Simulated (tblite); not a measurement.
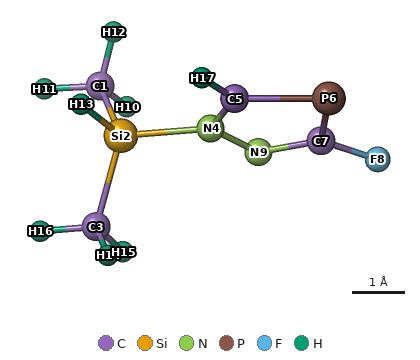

The input geometry (ball-and-stick view, seen at a tilt; atoms are numbered from 1 in the order of the input).

# Geometry relaxation of C₄H₈FN₂PSi (part 1 of 2)

- system: C₄H₈FN₂PSi
- method: GFN2-xTB geometry optimisation, gas phase (tblite 0.8.0)

**What the program printed**
```
step      E/eV     max force
  0    -746.83943    3.923
  1    -747.20732    1.486
  2    -747.27383    0.631
  3    -747.28969    0.326
  4    -747.30555    0.392
  5    -747.31812    0.440
  6    -747.33011    0.419
  7    -747.33870    0.298
  8    -747.34594    0.351
  9    -747.35266    0.318
 10    -747.35751    0.177
 11    -747.35976    0.102
 12    -747.36087    0.074
 13    -747.36203    0.107
 14    -747.36377    0.125
 15    -747.36576    0.113
 16    -747.36739    0.112
 17    -747.36853    0.115
 18    -747.36970    0.112
 19    -747.37130    0.123
 20    -747.37329    0.115
 21    -747.37532    0.118
 22    -747.37727    0.097
 23    -747.37942    0.142
 24    -747.38194    0.164
 25    -747.38453    0.131
 26    -747.38652    0.088
 27    -747.38781    0.071
 28    -747.38874    0.080
 29    -747.38939    0.059
 30    -747.38973    0.032
 31    -747.38993    0.032
 32    -747.39013    0.036
 33    -747.39035    0.044
 34    -747.39054    0.037
 35    -747.39067    0.030
 36    -747.39078    0.033
 37    -747.39092    0.043
 38    -747.39106    0.033
 39    -747.39115    0.019
 40    -747.39120    0.015
 41    -747.39125    0.024
 42    -747.39131    0.029
 43    -747.39138    0.028
 44    -747.39146    0.027
 45    -747.39150    0.016
 46    -747.39153    0.013
 47    -747.39155    0.014
 48    -747.39157    0.021
 49    -747.39160    0.022
 50    -747.39164    0.020
 51    -747.39169    0.021
 52    -747.39173    0.023
 53    -747.39179    0.030
 54    -747.39188    0.040
 55    -747.39203    0.049
 56    -747.39222    0.054
 57    -747.39237    0.035
 58    -747.39246    0.019
 59    -747.39251    0.015
 60    -747.39255    0.020
 61    -747.39258    0.015
 62    -747.39259    0.008
```

**Trajectory as extended XYZ (Å, eV, eV/Å), 28 of the 63 frames kept, from step=0 to step=62**
```
17
Properties=species:S:1:pos:R:3:forces:R:3 step=0 energy=-746.83943
C    -0.8632    1.7149    1.0134   -0.3680   0.9580   0.4070
Si   -0.8456   -0.0192    0.3585    0.1880  -0.7660   1.0800
C    -1.9735   -0.2293   -1.0797   -1.0910   0.0520  -1.1440
N     0.8183   -0.4817   -0.0882    1.1050  -1.2360   0.5930
C     1.4860   -1.5220    0.5293    2.1520   0.6540  -1.8120
P     3.1780   -1.7903   -0.1293   -3.3750   1.9990  -0.0170
C     2.7054   -0.3631   -1.1960   -0.7030  -0.4000   0.7610
F     3.5752    0.1235   -2.0951   -0.6050  -0.0360   0.3300
N     1.4919    0.1775   -1.0529    1.4970  -1.4810   0.5640
H    -0.5480    2.4272    0.2539    0.0480   0.0400   0.1070
H    -1.8852    1.9992    1.3228    0.5430  -0.1290  -0.1420
H    -0.2158    1.8234    1.8821   -0.0440   0.1050  -0.0960
H    -1.3155   -0.9280    1.4661    0.4470   0.1580  -0.4080
H    -1.9706   -1.2581   -1.4505   -0.0690   0.2580  -0.0220
H    -1.6913    0.4352   -1.9089   -0.1390  -0.2980   0.2050
H    -3.0144    0.0262   -0.7958    0.6320  -0.1920  -0.2250
H     1.0612   -2.1234    1.3132   -0.2180   0.3140  -0.1800
17
Properties=species:S:1:pos:R:3:forces:R:3 step=2 energy=-747.27383
C    -0.8682    1.7347    1.0216    0.1490  -0.0920  -0.0490
Si   -0.8412   -0.0375    0.3809    0.1090   0.0180  -0.1090
C    -1.9927   -0.2291   -1.1018    0.2260  -0.0540   0.1090
N     0.8419   -0.5057   -0.0773   -0.0600  -0.1630   0.2060
C     1.5325   -1.5207    0.5016   -0.5750   0.0180   0.2590
P     3.0984   -1.7422   -0.1304    0.5160  -0.2030  -0.0640
C     2.7025   -0.3758   -1.1821   -0.2910   0.0470   0.1220
F     3.5532    0.1207   -2.0817   -0.2620   0.0340   0.0870
N     1.5135    0.1443   -1.0340   -0.0860  -0.1350   0.1690
H    -0.5461    2.4301    0.2565    0.0620   0.1260   0.0140
H    -1.8746    1.9978    1.3207   -0.0390   0.0830   0.0470
H    -0.2164    1.8285    1.8811    0.0440   0.1940   0.0810
H    -1.3013   -0.9261    1.4561    0.2880  -0.1720  -0.0080
H    -1.9740   -1.2530   -1.4537   -0.1180  -0.0410  -0.1870
H    -1.6950    0.4290   -1.9074   -0.0360  -0.0010  -0.1630
H    -3.0023    0.0218   -0.8021   -0.0850  -0.0190  -0.0920
H     1.0628   -2.1048    1.2950    0.1570   0.3590  -0.4240
17
Properties=species:S:1:pos:R:3:forces:R:3 step=5 energy=-747.31812
C    -0.8589    1.7347    1.0209    0.0090   0.1160   0.0480
Si   -0.8331   -0.0383    0.3781   -0.1040   0.0450   0.0610
C    -1.9826   -0.2329   -1.1021   -0.0970  -0.0160  -0.1600
N     0.8353   -0.5168   -0.0616   -0.0240   0.0500  -0.0390
C     1.5271   -1.5196    0.5007    0.3450  -0.0810  -0.1070
P     3.1109   -1.7476   -0.1296   -0.1020  -0.0020   0.0660
C     2.6862   -0.3808   -1.1677   -0.0480  -0.0070   0.0360
F     3.5237    0.1248   -2.0721   -0.1690   0.0770   0.0050
N     1.4991    0.1334   -1.0160   -0.1070   0.1280  -0.0510
H    -0.5401    2.4409    0.2595    0.0360   0.0180   0.0460
H    -1.8705    2.0033    1.3226    0.1320  -0.0080  -0.0340
H    -0.2129    1.8474    1.8868    0.0100   0.0970  -0.0150
H    -1.2700   -0.9422    1.4530    0.2390  -0.1190  -0.0250
H    -1.9848   -1.2545   -1.4711   -0.0230   0.0240  -0.0780
H    -1.6990    0.4254   -1.9194   -0.0030  -0.0610  -0.0110
H    -3.0021    0.0181   -0.8124    0.1100  -0.0320  -0.0570
H     1.0648   -2.0835    1.2733   -0.2050  -0.2300   0.3140
17
Properties=species:S:1:pos:R:3:forces:R:3 step=7 energy=-747.33870
C    -0.8500    1.7415    1.0231    0.0200   0.0600   0.0200
Si   -0.8342   -0.0359    0.3790   -0.1000   0.0150   0.0200
C    -1.9796   -0.2371   -1.1116   -0.0480  -0.0130  -0.0810
N     0.8297   -0.5234   -0.0514    0.0600  -0.0380  -0.0110
C     1.5367   -1.5258    0.4995   -0.1310  -0.1090   0.1960
P     3.1166   -1.7518   -0.1264   -0.1480   0.1200  -0.0350
C     2.6689   -0.3831   -1.1553    0.0330   0.0960  -0.1080
F     3.4901    0.1337   -2.0651   -0.0110   0.0930  -0.0860
N     1.4829    0.1323   -1.0055    0.0290   0.0330  -0.0320
H    -0.5327    2.4508    0.2645    0.0380  -0.0020  -0.0040
H    -1.8599    2.0077    1.3223    0.0240   0.0220  -0.0120
H    -0.2091    1.8685    1.8905    0.0360   0.0150  -0.0130
H    -1.2294   -0.9631    1.4491    0.1440  -0.0740  -0.0100
H    -1.9944   -1.2546   -1.4900    0.0490  -0.0180  -0.0210
H    -1.7018    0.4193   -1.9303    0.0540  -0.0030  -0.0240
H    -2.9963    0.0136   -0.8239   -0.0040   0.0140  -0.0050
H     1.0554   -2.0806    1.2745   -0.0450  -0.2100   0.2070
17
Properties=species:S:1:pos:R:3:forces:R:3 step=9 energy=-747.35266
C    -0.8426    1.7492    1.0254    0.0140  -0.0530  -0.0320
Si   -0.8406   -0.0330    0.3800    0.0590  -0.0290  -0.0500
C    -1.9800   -0.2407   -1.1225    0.0490   0.0090   0.0560
N     0.8274   -0.5296   -0.0447   -0.0730  -0.0470   0.0800
C     1.5339   -1.5362    0.5112   -0.2840   0.0330   0.1400
P     3.1110   -1.7474   -0.1262   -0.0830   0.0700  -0.0260
C     2.6590   -0.3779   -1.1542    0.0310   0.0670  -0.0790
F     3.4683    0.1471   -2.0679    0.0720   0.0780  -0.1110
N     1.4729    0.1334   -0.9997   -0.0200  -0.1060   0.1090
H    -0.5249    2.4573    0.2672    0.0380  -0.0010  -0.0460
H    -1.8516    2.0128    1.3214   -0.0560   0.0680   0.0190
H    -0.2036    1.8835    1.8922    0.0510  -0.0370   0.0020
H    -1.1920   -0.9826    1.4461    0.0500  -0.0230  -0.0060
H    -1.9970   -1.2564   -1.5041    0.0680  -0.0360   0.0110
H    -1.6996    0.4152   -1.9396    0.0630   0.0280  -0.0310
H    -2.9933    0.0117   -0.8322   -0.0860   0.0280  -0.0160
H     1.0459   -2.0945    1.2907    0.1080  -0.0500  -0.0200
17
Properties=species:S:1:pos:R:3:forces:R:3 step=11 energy=-747.35976
C    -0.8390    1.7515    1.0254   -0.0120  -0.0330  -0.0240
Si   -0.8423   -0.0328    0.3789    0.0210  -0.0070  -0.0090
C    -1.9795   -0.2416   -1.1266    0.0250   0.0190   0.0400
N     0.8223   -0.5340   -0.0383   -0.0670   0.0070   0.0370
C     1.5226   -1.5401    0.5223   -0.0290   0.0460  -0.0240
P     3.1007   -1.7409   -0.1263   -0.0200  -0.0200   0.0280
C     2.6558   -0.3719   -1.1579   -0.0380   0.0050   0.0160
F     3.4610    0.1585   -2.0756   -0.0240   0.0190  -0.0030
N     1.4665    0.1302   -0.9926   -0.0610  -0.0210   0.0420
H    -0.5189    2.4596    0.2662    0.0190  -0.0360  -0.0260
H    -1.8490    2.0188    1.3215    0.0020   0.0540   0.0040
H    -0.1982    1.8883    1.8923    0.0180  -0.0630  -0.0320
H    -1.1705   -0.9934    1.4440   -0.0010   0.0100  -0.0110
H    -1.9938   -1.2586   -1.5098    0.0570   0.0140   0.0410
H    -1.6947    0.4141   -1.9448    0.0380   0.0000   0.0200
H    -2.9951    0.0122   -0.8375   -0.0180   0.0050  -0.0480
H     1.0452   -2.1078    1.3020    0.0880   0.0020  -0.0520
17
Properties=species:S:1:pos:R:3:forces:R:3 step=14 energy=-747.36377
C    -0.8395    1.7493    1.0224   -0.0040   0.0410   0.0080
Si   -0.8438   -0.0330    0.3793   -0.0970   0.0150   0.0620
C    -1.9770   -0.2392   -1.1243   -0.0260   0.0030  -0.0410
N     0.8137   -0.5346   -0.0325    0.0480   0.0160  -0.0420
C     1.5165   -1.5372    0.5241    0.1010  -0.0420  -0.0190
P     3.0932   -1.7392   -0.1240    0.0300   0.0290  -0.0400
C     2.6483   -0.3687   -1.1568   -0.0440  -0.0100   0.0290
F     3.4522    0.1650   -2.0770   -0.1000  -0.0190   0.0720
N     1.4568    0.1282   -0.9866   -0.0010   0.0730  -0.0660
H    -0.5137    2.4542    0.2619    0.0120  -0.0390  -0.0160
H    -1.8465    2.0289    1.3217    0.0420   0.0180  -0.0120
H    -0.1935    1.8798    1.8868    0.0050  -0.0430  -0.0280
H    -1.1629   -0.9963    1.4420   -0.0300  -0.0090   0.0220
H    -1.9834   -1.2571   -1.5052    0.0340   0.0080   0.0300
H    -1.6864    0.4137   -1.9431    0.0330   0.0020   0.0250
H    -2.9974    0.0130   -0.8470    0.0290  -0.0050  -0.0370
H     1.0564   -2.1147    1.3013   -0.0320  -0.0370   0.0530
17
Properties=species:S:1:pos:R:3:forces:R:3 step=16 energy=-747.36739
C    -0.8393    1.7495    1.0192    0.0190   0.0310   0.0120
Si   -0.8521   -0.0322    0.3839   -0.0500  -0.0220   0.0520
C    -1.9749   -0.2366   -1.1244   -0.0060  -0.0130  -0.0400
N     0.8055   -0.5350   -0.0270    0.0350  -0.0260  -0.0050
C     1.5145   -1.5370    0.5258    0.0320  -0.0450   0.0160
P     3.0886   -1.7357   -0.1244    0.0530   0.0590  -0.0790
C     2.6345   -0.3653   -1.1529   -0.0090   0.0120  -0.0110
F     3.4324    0.1725   -2.0735   -0.0290   0.0030   0.0120
N     1.4434    0.1306   -0.9826    0.0070   0.0180  -0.0090
H    -0.5056    2.4457    0.2554    0.0180  -0.0090  -0.0290
H    -1.8402    2.0433    1.3212    0.0160   0.0170  -0.0020
H    -0.1867    1.8681    1.8788    0.0190   0.0010   0.0160
H    -1.1534   -1.0024    1.4416   -0.0770  -0.0270   0.0660
H    -1.9689   -1.2554   -1.4989    0.0040  -0.0310  -0.0070
H    -1.6738    0.4133   -1.9405    0.0360   0.0240  -0.0070
H    -2.9985    0.0134   -0.8622    0.0020  -0.0030  -0.0210
H     1.0673   -2.1250    1.3038   -0.0710   0.0100   0.0350
17
Properties=species:S:1:pos:R:3:forces:R:3 step=18 energy=-747.36970
C    -0.8376    1.7513    1.0181    0.0270  -0.0250  -0.0020
Si   -0.8597   -0.0333    0.3898    0.0330  -0.0450   0.0070
C    -1.9735   -0.2359   -1.1270    0.0330  -0.0150   0.0100
N     0.8022   -0.5372   -0.0233   -0.0290  -0.0440   0.0510
C     1.5157   -1.5396    0.5275   -0.0260   0.0010   0.0050
P     3.0894   -1.7303   -0.1294    0.0120   0.0100  -0.0160
C     2.6255   -0.3622   -1.1514    0.0030   0.0380  -0.0360
F     3.4189    0.1779   -2.0715    0.0440   0.0460  -0.0680
N     1.4350    0.1329   -0.9800   -0.0320  -0.0420   0.0640
H    -0.4994    2.4402    0.2496    0.0210  -0.0030  -0.0170
H    -1.8352    2.0532    1.3209    0.0050   0.0250   0.0060
H    -0.1813    1.8619    1.8753    0.0210   0.0330   0.0260
H    -1.1527   -1.0081    1.4459   -0.0920  -0.0120   0.0620
H    -1.9603   -1.2565   -1.4963   -0.0120  -0.0240  -0.0320
H    -1.6639    0.4145   -1.9396    0.0280   0.0070  -0.0070
H    -2.9989    0.0134   -0.8729   -0.0090  -0.0040  -0.0240
H     1.0689   -2.1301    1.3074   -0.0270   0.0550  -0.0290
17
Properties=species:S:1:pos:R:3:forces:R:3 step=21 energy=-747.37532
C    -0.8298    1.7511    1.0153    0.0200  -0.0670   0.0010
Si   -0.8746   -0.0443    0.4074    0.0420  -0.0160  -0.0150
C    -1.9656   -0.2372   -1.1313    0.0390  -0.0230   0.0490
N     0.7918   -0.5485   -0.0087   -0.0300   0.0220   0.0030
C     1.5187   -1.5463    0.5304   -0.0250   0.0320  -0.0120
P     3.0916   -1.7153   -0.1436   -0.0750  -0.0500   0.0760
C     2.6049   -0.3486   -1.1536   -0.0040   0.0220  -0.0040
F     3.3927    0.1977   -2.0763   -0.0270   0.0650  -0.0450
N     1.4108    0.1337   -0.9663   -0.0220  -0.0040   0.0010
H    -0.4813    2.4232    0.2338    0.0150  -0.0470   0.0520
H    -1.8199    2.0803    1.3205    0.0600  -0.0190  -0.0130
H    -0.1657    1.8514    1.8696   -0.0060   0.0750  -0.0170
H    -1.1740   -1.0204    1.4677   -0.0680   0.0600  -0.0160
H    -1.9413   -1.2614   -1.4941   -0.0270   0.0410  -0.0640
H    -1.6347    0.4172   -1.9354    0.0070  -0.0700   0.0420
H    -2.9989    0.0120   -0.9033    0.0560  -0.0180  -0.0180
H     1.0684   -2.1327    1.3110    0.0450  -0.0040  -0.0200
17
Properties=species:S:1:pos:R:3:forces:R:3 step=23 energy=-747.37942
C    -0.8224    1.7455    1.0135    0.0210  -0.0060   0.0250
Si   -0.8818   -0.0536    0.4191   -0.0320   0.0240   0.0140
C    -1.9566   -0.2401   -1.1303   -0.0010  -0.0320  -0.0040
N     0.7822   -0.5550    0.0021    0.0300   0.0670  -0.0720
C     1.5176   -1.5484    0.5319   -0.0080   0.0110   0.0050
P     3.0871   -1.7077   -0.1485   -0.0370   0.0140  -0.0020
C     2.5899   -0.3371   -1.1555   -0.0080  -0.0300   0.0380
F     3.3715    0.2171   -2.0832   -0.1280   0.0120   0.0600
N     1.3921    0.1335   -0.9563    0.0370   0.0570  -0.0850
H    -0.4669    2.4071    0.2262    0.0220  -0.0530   0.0320
H    -1.8044    2.0982    1.3191    0.0450  -0.0640  -0.0220
H    -0.1547    1.8498    1.8644    0.0060   0.0550  -0.0060
H    -1.1957   -1.0240    1.4821   -0.0420   0.0720  -0.0420
H    -1.9297   -1.2621   -1.4979   -0.0160   0.0110  -0.0600
H    -1.6127    0.4138   -1.9290    0.0270  -0.0520   0.0350
H    -2.9947    0.0097   -0.9263    0.0600  -0.0100   0.0280
H     1.0721   -2.1347    1.3116    0.0240  -0.0770   0.0550
17
Properties=species:S:1:pos:R:3:forces:R:3 step=25 energy=-747.38453
C    -0.8103    1.7375    1.0130    0.0290   0.0620   0.0350
Si   -0.8926   -0.0636    0.4341   -0.0510   0.0500   0.0000
C    -1.9441   -0.2467   -1.1292   -0.0260  -0.0320  -0.0620
N     0.7697   -0.5587    0.0124    0.0240   0.0350  -0.0450
C     1.5132   -1.5495    0.5351   -0.0180   0.0050   0.0160
P     3.0782   -1.6976   -0.1541    0.0220   0.0600  -0.0680
C     2.5686   -0.3238   -1.1551   -0.0140  -0.0420   0.0320
F     3.3331    0.2449   -2.0887   -0.0970  -0.0280   0.0840
N     1.3686    0.1367   -0.9478    0.0300   0.0340  -0.0440
H    -0.4453    2.3824    0.2185    0.0360  -0.0230  -0.0400
H    -1.7811    2.1171    1.3159   -0.0320  -0.0790  -0.0120
H    -0.1389    1.8530    1.8577    0.0420   0.0040   0.0460
H    -1.2241   -1.0242    1.4970   -0.0230   0.0410  -0.0230
H    -1.9157   -1.2627   -1.5086    0.0040  -0.0650  -0.0290
H    -1.5813    0.4050   -1.9189    0.0580   0.0160  -0.0060
H    -2.9850    0.0059   -0.9546    0.0080   0.0110   0.0780
H     1.0799   -2.1438    1.3163    0.0080  -0.0510   0.0390
17
Properties=species:S:1:pos:R:3:forces:R:3 step=28 energy=-747.38874
C    -0.7962    1.7360    1.0154    0.0190   0.0080  -0.0030
Si   -0.9055   -0.0677    0.4457    0.0130   0.0210  -0.0380
C    -1.9345   -0.2555   -1.1343    0.0130  -0.0040  -0.0170
N     0.7585   -0.5606    0.0202   -0.0410  -0.0320   0.0530
C     1.5089   -1.5495    0.5383    0.0020   0.0070  -0.0040
P     3.0724   -1.6846   -0.1637   -0.0060  -0.0120   0.0170
C     2.5475   -0.3146   -1.1528   -0.0320   0.0250  -0.0190
F     3.2933    0.2678   -2.0882    0.0510   0.0060  -0.0290
N     1.3477    0.1411   -0.9411   -0.0540  -0.0220   0.0550
H    -0.4224    2.3591    0.2075    0.0180   0.0130  -0.0170
H    -1.7641    2.1263    1.3120   -0.0260  -0.0330  -0.0040
H    -0.1208    1.8562    1.8571    0.0130  -0.0190   0.0250
H    -1.2522   -1.0207    1.5087   -0.0090   0.0270  -0.0150
H    -1.9034   -1.2700   -1.5206    0.0020  -0.0270   0.0140
H    -1.5480    0.3990   -1.9108    0.0140   0.0100  -0.0180
H    -2.9757    0.0037   -0.9720    0.0030   0.0060   0.0370
H     1.0875   -2.1541    1.3218    0.0200   0.0260  -0.0370
17
Properties=species:S:1:pos:R:3:forces:R:3 step=30 energy=-747.38973
C    -0.7928    1.7371    1.0163    0.0020  -0.0160  -0.0150
Si   -0.9068   -0.0659    0.4446    0.0110  -0.0020  -0.0070
C    -1.9330   -0.2577   -1.1368    0.0150   0.0080   0.0080
N     0.7557   -0.5618    0.0229   -0.0020  -0.0150   0.0190
C     1.5087   -1.5488    0.5383    0.0150  -0.0130   0.0030
P     3.0714   -1.6828   -0.1649   -0.0080   0.0000   0.0050
C     2.5434   -0.3129   -1.1533   -0.0220   0.0210  -0.0090
F     3.2907    0.2700   -2.0883    0.0130   0.0010  -0.0080
N     1.3431    0.1411   -0.9383   -0.0280   0.0030   0.0110
H    -0.4182    2.3566    0.2051    0.0040   0.0200   0.0230
H    -1.7642    2.1225    1.3108    0.0180  -0.0110  -0.0080
H    -0.1175    1.8560    1.8597   -0.0160  -0.0140  -0.0110
H    -1.2586   -1.0164    1.5085   -0.0060   0.0260  -0.0170
H    -1.9025   -1.2736   -1.5221   -0.0020   0.0140   0.0200
H    -1.5426    0.3988   -1.9107   -0.0170  -0.0160  -0.0170
H    -2.9735    0.0039   -0.9693    0.0240  -0.0040   0.0000
H     1.0896   -2.1542    1.3206    0.0000  -0.0030   0.0020
17
Properties=species:S:1:pos:R:3:forces:R:3 step=32 energy=-747.39013
C    -0.7909    1.7363    1.0155    0.0010  -0.0030  -0.0100
Si   -0.9071   -0.0658    0.4443    0.0060  -0.0010   0.0020
C    -1.9309   -0.2580   -1.1373    0.0060   0.0070   0.0000
N     0.7539   -0.5635    0.0258    0.0210   0.0020  -0.0110
C     1.5090   -1.5494    0.5389    0.0040  -0.0130   0.0080
P     3.0702   -1.6812   -0.1656    0.0080   0.0230  -0.0260
C     2.5393   -0.3103   -1.1540   -0.0020  -0.0040   0.0090
F     3.2886    0.2721   -2.0889   -0.0300  -0.0050   0.0190
N     1.3384    0.1413   -0.9360    0.0070   0.0090  -0.0130
H    -0.4152    2.3559    0.2050    0.0030   0.0210   0.0210
H    -1.7623    2.1216    1.3098    0.0130  -0.0040  -0.0080
H    -0.1165    1.8544    1.8595   -0.0130  -0.0140  -0.0080
H    -1.2622   -1.0134    1.5080   -0.0110   0.0100   0.0000
H    -1.9012   -1.2742   -1.5212    0.0000   0.0070   0.0150
H    -1.5401    0.3975   -1.9115   -0.0160  -0.0130  -0.0200
H    -2.9711    0.0038   -0.9698    0.0130   0.0010  -0.0030
H     1.0912   -2.1551    1.3206   -0.0090  -0.0210   0.0250
```

The GFN2-xTB geometry optimisation behind this (17 atoms in its input) took 0.44 s on one thread of Arm Neoverse V2, with a peak memory of 0.18 GiB. The host was shared, so the time is rough.
